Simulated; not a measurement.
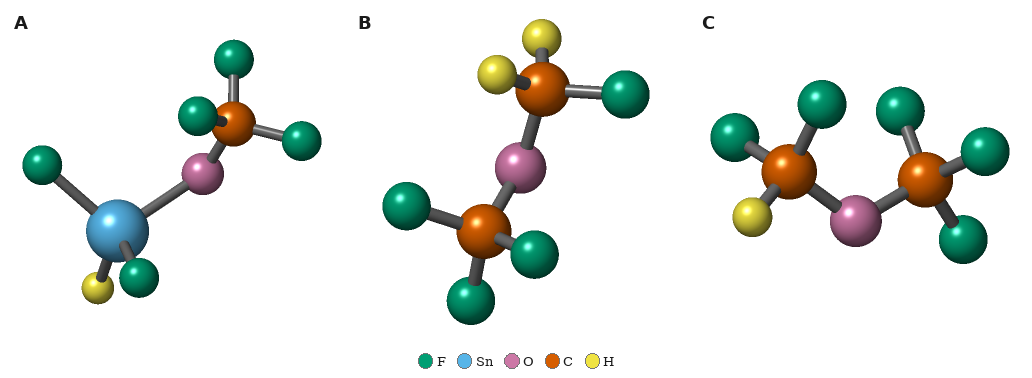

Simulated data, not a measurement (program: the program).

> Which panel belongs to which SMILES?
(1) [F][SnH]([F])[O]C(F)(F)F
(2) FCOC(F)(F)F
(3) FC(F)OC(F)(F)F

A is (1), B is (2), C is (3).

Time and hardware: 3 timed runs behind this needed 23 to 61 s of wall time each, on one NVIDIA H100 GPU, with 2 threads of AMD EPYC 7R13. Shared hosts and GPUs; development build.
